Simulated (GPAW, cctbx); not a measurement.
# What bonds do to a routine refinement of TiPd

TiPd, cubic, space group Pm3̄m (No. 221); a = 3.175 Å. X-ray intensities were simulated from a density by PBE in GPAW (a 450 eV cutoff and 7 × 7 × 7 k-points), with known thermal motion and noise (60,000 counts for the strongest reflection, and 1.5 % on top), and then refined in cctbx with spherical atoms, as is usual. The goodness of fit tells how far the misfit exceeds the noise, for three ranges of the data; d is the spacing of the reflecting planes. On the right, in the same colours: how far the refined displacement parameters U lie from the true ones.

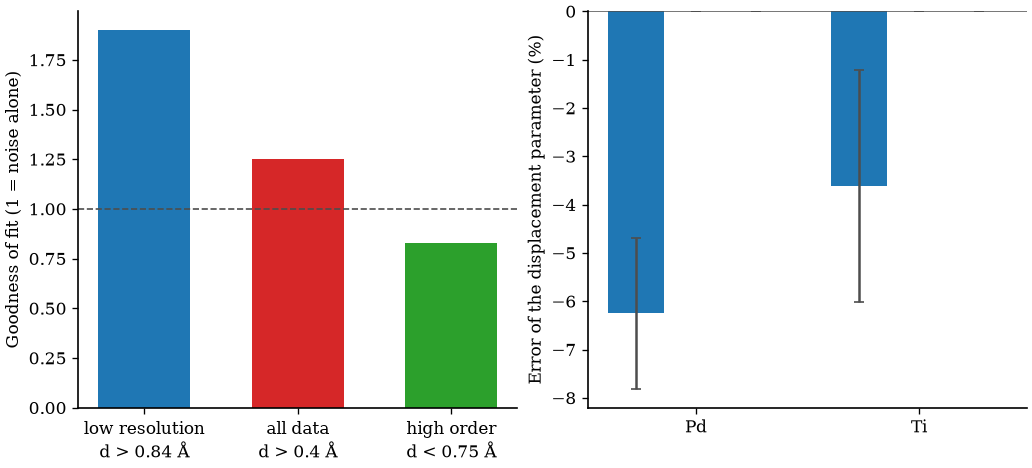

With the low-resolution data alone the goodness of fit is 1.9, with the high-order data 0.8. Electrons moved by bonding scatter mostly to low angles, and spherical atoms can't follow them there. U of Pd comes out 6 % too small from the low-resolution data and right from the high-order data.

| data | unique reflections | goodness of fit | R1 (%) |
| --- | --- | --- | --- |
| low resolution | 14 | 1.90 | 0.37 |
| all data | 78 | 1.25 | 0.32 |
| high order | 61 | 0.83 | 0.20 |

The run says nothing on whether this crystal structure is the stable one.

Wall times of the underlying runs (TiPd), on shared hosts:

| program | run | level | atoms | k-mesh | cutoff | hardware | runs | wall time |
| --- | --- | --- | --- | --- | --- | --- | --- | --- |
| GPAW | SCF and density | PBE | 2 | 7×7×7 | 450 eV | 4 MPI ranks of Arm Neoverse V2 | 1 | 5 s |
| cctbx | simulated reflections | – | – | – | – | 1 thread of Arm Neoverse V2 | 1 | 0.24 s |
| cctbx | refinement | – | – | – | – | 1 thread of Arm Neoverse V2 | 3 | 0.37 to 0.39 s each |

Each time is that of one step. Some steps read the files of earlier runs, which need not all be listed here.
